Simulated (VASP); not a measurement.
# How biaxial strain in the (111) plane changes InAs (F-43m), part 2 of 2

How do the elastic response and the band edges of InAs follow biaxial strain in the (111) plane?

VASP 6.6.1, plane waves and PAW; the level of theory is named at each step.

So far. Step 5 (Band edges, PBEsol): The run ends at a pressure of 0.41 GPa, with forces up to 0.0015 eV/Å.

**6. All members**

LASPH is off in runs at PBEsol and on in runs at HSE06.

Hybrid runs start from orbitals of a short PBEsol run, not shown.

The other members went through these steps as far as the tables show, with the same cutoff and, step by step, the same mesh; 38 runs are not shown. The session took 1.2 core hours (wall time by ranks) on a shared machine.

```
in-plane strain (%)  strain along the normal (%)  in-plane stress, tension positive (GPa)  energy above the unstrained row (meV/atom)
             -2.000                        1.284                                   -2.449                                       8.440
             -1.000                        0.643                                   -1.181                                       2.065
             -0.500                        0.328                                   -0.577                                       0.512
                  0                        0.000                                   -0.006                                       0.000
              0.500                       -0.328                                    0.541                                       0.452
              1.000                       -0.629                                    1.092                                       1.883
              2.000                       -1.214                                    2.139                                       7.622
```

Slopes at zero strain, from cubics through all rows: strain ratio -0.645, stress over strain 113 GPa.

Band edges at HSE06, counted from the valence-band top at Γ, with one row partly withheld:

```
in-plane strain (%)  gap (eV)  conduction band at Γ (eV)  Δ or X valley along z (eV)  Δ or X valley along x (eV)  L valley along [111] (eV)  L valley along [-111] (eV)  second valence level below the top (eV)  third valence level below the top (eV)
             -2.000     0.522                      0.522                       2.003                       2.003                      1.929                       1.521                                    0.000                                   0.262
             -1.000     0.503                      0.503                       2.107                       2.107                          ?                       1.584                                    0.000                                   0.124
             -0.500     0.486                      0.486                       2.148                       2.148                      1.711                       1.611                                    0.000                                   0.061
                  0     0.467                      0.467                       2.181                       2.181                      1.638                       1.638                                    0.000                                   0.000
              0.500     0.389                      0.389                       2.150                       2.150                      1.508                       1.606                                    0.057                                   0.057
              1.000     0.317                      0.319                       2.121                       2.121                      1.393                       1.581                                    0.102                                   0.102
              2.000     0.200                      0.238                       2.086                       2.086                      1.208                       1.563                                    0.147                                   0.147
```

Conduction masses, in electron masses:

```
in-plane strain (%)  conduction mass at Γ, along the axis  conduction mass at Γ, across it  L [111] mass, longitudinal  L [111] mass, transverse along [1-10]
             -2.000                                 0.038                            0.035                       2.156                                  0.120
             -1.000                                 0.034                            0.032                       2.033                                  0.119
             -0.500                                 0.032                            0.031                       1.967                                  0.118
                  0                                 0.029                            0.029                       1.906                                  0.117
              0.500                                 0.027                            0.028                       1.863                                  0.116
              1.000                                 0.025                            0.027                       1.789                                  0.115
              2.000                                 0.022                            0.030                       1.668                                  0.113
```

**7. A fit to the known rows**

The quantity to fit is the splitting of the L valleys ([111] less [-111]) at HSE06: 0.408, 0.100, 0.000, -0.098, -0.188, -0.355 eV in the rows shown.

A least-squares parabola through the 6 rows shown, with d the strain along the axis less the strain across it, in %: E = 0.002176 d² + 0.1176 d − 7.09e-4 (eV), r.m.s. residual 0.0012 eV.

For the withheld row, d = 1.643, the fit gives 0.1983 eV.

**8. The withheld row**

The calculation gives 0.1998 eV, so the prediction is 0.0015 eV too low, within twice the residual of the fit.

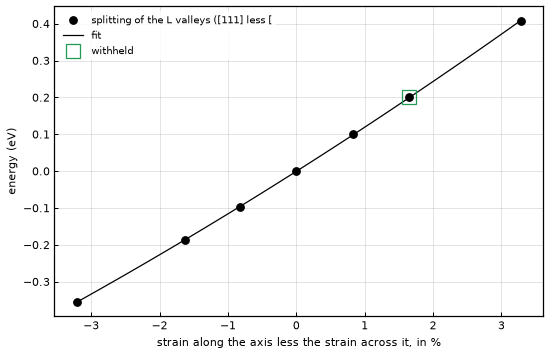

The rows, the fit and the withheld row.

The splitting is Ξu times 8/9 of d, with d as a fraction, so the linear term gives Ξu = 13.2 eV.

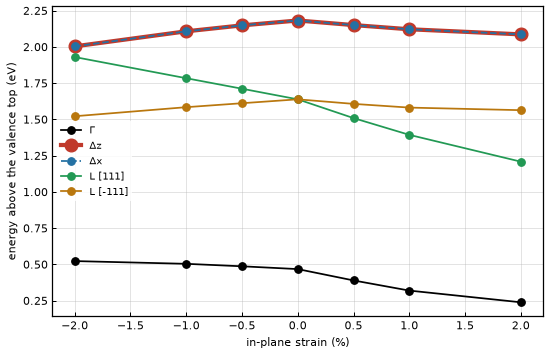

Conduction valleys at HSE06.

**9. What came out**

* ratio of normal to in-plane strain: -0.645
* biaxial modulus: 113 GPa
* gap of the unstrained cell, HSE06: 0.47 eV
* shear deformation potential Ξu of the L valleys: 13.2 eV
* error of the predicted row: -1.5 meV

As a check, the curvature of the energy gives 112 GPa for the same modulus (energy per volume = M × strain²), 1 % from the slope of the stress. At HSE06 the lowest conduction valley is Γ throughout, and the gap runs between 0.20 and 0.52 eV. At PBEsol the gap falls under 0.05 eV in some or all rows, where bands may have changed order, so that level, though run, gets no table. The gap at PBEsol is under 0.05 eV in some or all rows and is left out; the elastic columns come from such cells and can be uneven. Hole masses are left out throughout, since the top bands are degenerate or cross in many series; of conduction masses, those of the Γ, L and (for Si and Ge under (001) strain) Δ valleys are kept where they change by under an eighth between rows. HSE06 ran on a coarser mesh than the semilocal levels. Spin-orbit coupling is left out at HSE06, so the valence splittings there lack it. Δ or X levels are the lowest on their line, refined by a parabola unless they lie at X; the gap is read from all points sampled and can differ from the lowest valley by some meV, or by tens of meV where strain moves the valence top off Γ. Temperature, zero-point motion and excitons are left out.

Wall times in the study that this comes from, which may hold more runs than are used here (VASP, InAs, 2 atoms, cutoff 450 eV), on shared hosts:

| run | level | k-mesh | hardware | runs | wall time |
| --- | --- | --- | --- | --- | --- |
| cell relaxation | PBEsol | 9×9×9 | 16 MPI ranks of Intel Xeon 6975P-C (Granite Rapids) | 2 | 3.8 to 7 s each |
| relaxation of atoms | PBEsol | 9×9×9 | 4 MPI ranks of Intel Xeon 6975P-C (Granite Rapids) | 19 | 5.2 to 22 s each |
| SCF | PBEsol | 4×4×4 | 4 MPI ranks of Intel Xeon 6975P-C (Granite Rapids) | 7 | 2.2 to 3.2 s each |
| SCF and bands | HSE06 | 4×4×4 | 4 MPI ranks of Intel Xeon 6975P-C (Granite Rapids) | 7 | 84 s to 2.3 min each |
| SCF and bands | PBEsol | 7×7×7 | 4 MPI ranks of Intel Xeon 6975P-C (Granite Rapids) | 6 | 5 to 7 s each |

[Lines on the potential files, build, host, timing and source positions are cut from VASP's logs without a mark.]

[Logs are printed without paths, hosts, clocks, repeated set-up lines and the standing remarks that a program may print on its own settings, such as how far it seeks lower states.]

[Hosts, paths, dates, database ids (printed as entryN), source tags and the programs' standing remarks are cut or masked in the printed files.]

[In band tables of VASP the shares of atoms and orbitals are scaled to a sum of 1 inside the atoms' spheres.]
